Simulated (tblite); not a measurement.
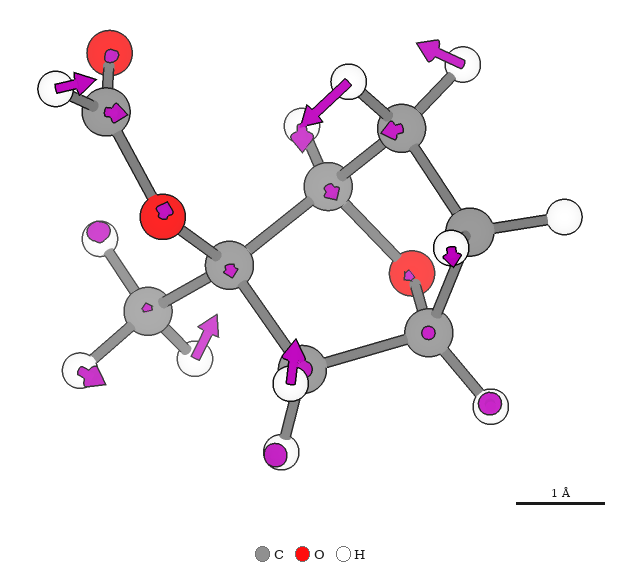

This is a relaxation of C8H12O3. The starting structure is drawn; purple arrows show the displacements, 5 times their true length. The two geometries are superimposed by the best rigid fit.

Style: ball-and-stick. Shown at a tilt.

All numbers below come from tblite 0.8.0, GFN2-xTB geometry optimisation, gas phase. 

What did the optimiser do to the structure, and how much energy did it gain?

Answer. The energy falls by 20.9 kJ/mol in 58 geometry steps. The largest move after the best rigid fit is that of an H atom, 0.15 Å. Largest moves by element: H 0.15 Å, C 0.06 Å, O 0.05 Å. Near-neighbour distances that change, for instance: C–O 1.373 → 1.317 Å, C–O 1.456 → 1.413 Å, C–H 1.111 → 1.088 Å, C–C 1.536 → 1.556 Å. Among the angles between lasting bonds that change: C–C–H 112.9° → 108.9°, C–C–C 109.0° → 112.5°, C–C–C 113.1° → 109.8°.

Time and hardware: the GFN2-xTB geometry optimisation behind this (23 atoms in its input) took 0.79 s of wall time on 2 threads of Intel Xeon at 2.7 GHz, with a peak memory of 0.18 GiB. The host was shared, so the time is rough.
